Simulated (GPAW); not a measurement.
# Deformation density of SiO₂

SiO₂ in the tetragonal space group P4₂/mnm, a = 4.248 Å and c = 2.707 Å. The map shows the electron density less that of free, spherical, neutral atoms set at the same places, in a plane through a Si atom and its nearest O neighbour. It comes from a PBE density from GPAW (a 550 eV cutoff and 5 × 5 × 7 k-points). The cell and the atoms were relaxed with PBE first. Green marks more electrons than in the free atoms, pink fewer; grey discs hide the 0.65 Å about each nucleus in or near the plane.

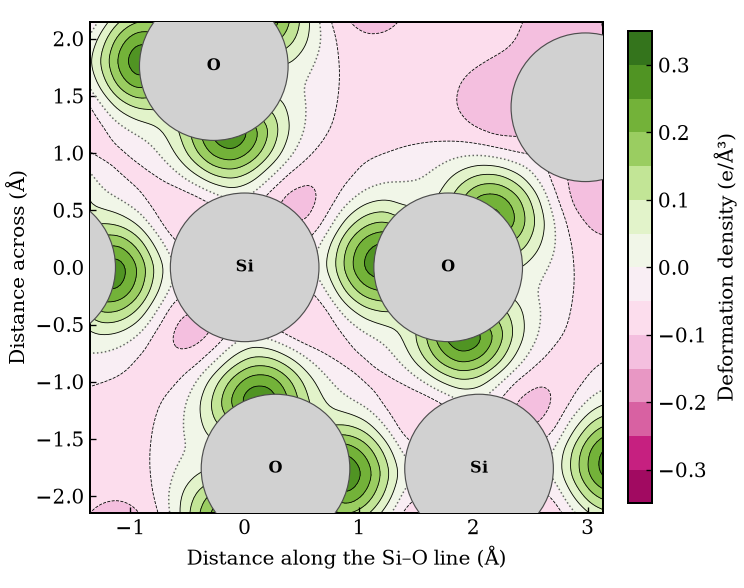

Si and O are 1.78 Å apart. Halfway between them the deformation density is 0.179 e/Å³. Such a ridge between two nuclei is what a covalent bond looks like: electrons are shared there. Summed over the region nearest to each atom, the charges are O −0.21 e and Si +0.42 e (positive: electrons lost).

Values given without a source come from calculations.

Measured cost: 13 s on 8 MPI ranks of Arm Neoverse N1, shared host (GPAW, SCF and density, PBE, SiO2, 6 atoms, k-mesh 7×5×5, cutoff 550 eV).
